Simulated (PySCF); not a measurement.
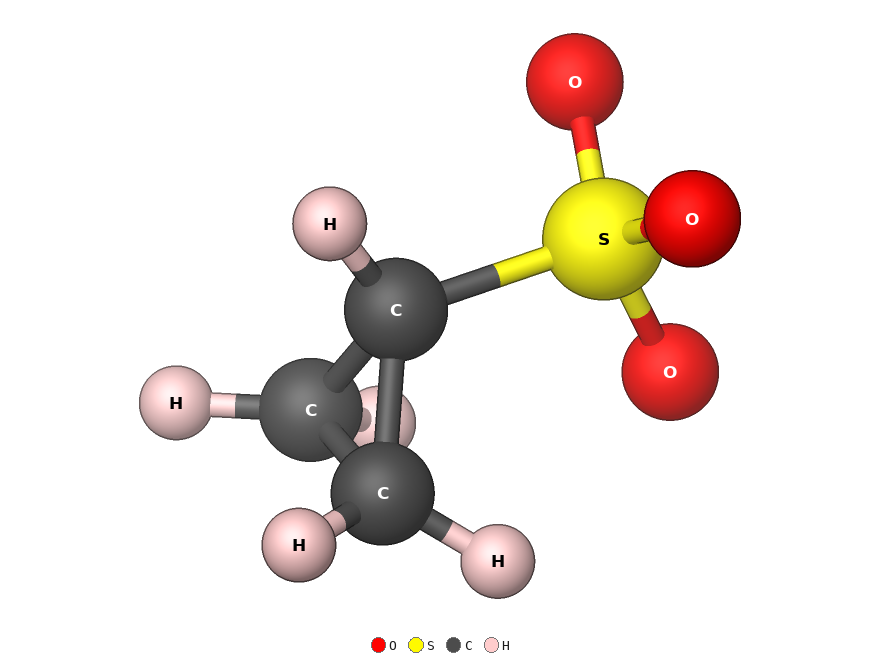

State: charge −1, singlet. The geometry was computed by an optimisation with GFN2-xTB. No frequency run is at hand to confirm it as a minimum. Properties computed with B3LYP/def2-SVPD, gas phase (PySCF 2.14.0).

Computed properties:

The species is C3H5O3S(-) (`O=S(=O)([O-])C1CC1`).
- HOMO energy (Kohn–Sham orbital): −2.07 eV
- mean static polarisability: 70.9 bohr³

Timing: the TDDFT B3LYP/def2-SVPD run behind this (12 atoms in its input) needed 25 s (wall time) on one thread (processor not recorded).
